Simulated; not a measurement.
GaN (honeycomb monolayer), computed twice by G0W0.

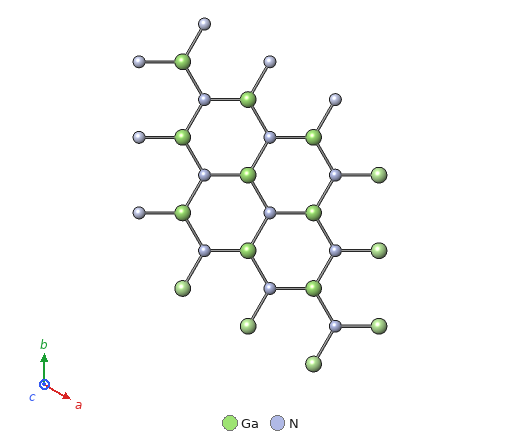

The structure (gallium green, nitrogen light blue). 3×3×1 cells are drawn. Some periodic images of atoms are drawn too.

The cell holds 2 atoms: 1 Ga and 1 N. Its edges and angles: a = 3.207 Å, b = 3.207 Å, c = 23.200 Å, α = 90.0°, β = 90.0°, γ = 120.0°. Vacuum lies along c.

```xyz
2
Lattice="3.2066 0.0000 0.0000 -1.6033 2.7770 0.0000 0.0000 0.0000 23.2000" Properties=species:S:1:pos:R:3
Ga    0.0000    1.8513   11.6000
N     1.6033    0.9257   11.6000
```

The structure was relaxed with PBE-D3(BJ). The runs that relaxed it are not among those shown.

The first (start PBE, 6×6×1 mesh, 304 empty bands, screening to 75 eV, PAW set soft_1 files; 4 threads of Arm Neoverse V1, shared host) gave, on its mesh: starting gap 2.18 eV, G0W0 gap 4.14 eV, mean of 1 + 4πα/V (set by the cell height) 1.59, 73 s.

The second gave: starting gap 2.18 eV, G0W0 gap 4.00 eV, mean of 1 + 4πα/V (set by the cell height) 1.59, 15 s.

What was changed in the input? Choose among start, files, mesh, bands and cutoff, frequency model or another key.

Changed: empty bands from 304 to 123 and screening cutoff (eV) from 75.0 to 41. The starting gap stayed, which rules out the functional and points to the GW step. Other changes could give like numbers; this is the one that was made.

Limits: not at the basis limit; coarse mesh for a sheet; no spin-orbit coupling.

[Paths, hosts, dates, memory and timing lines, banners, echoed tables and standing remarks are left out of the program output.]

[Logs are printed without paths, hosts, clocks, repeated set-up lines and the standing remarks that a program may print on its own settings, such as how far it seeks lower states.]

[Runs of the session that timed out or met a known fault of the program may be left out.]

[Cells called generated may have been cut or substituted from an entry of the Crystallography Open Database or the Materials Project.]

[Hosts, paths, dates, database ids (printed as entryN), source tags and the programs' standing remarks are cut or masked in the printed files.]
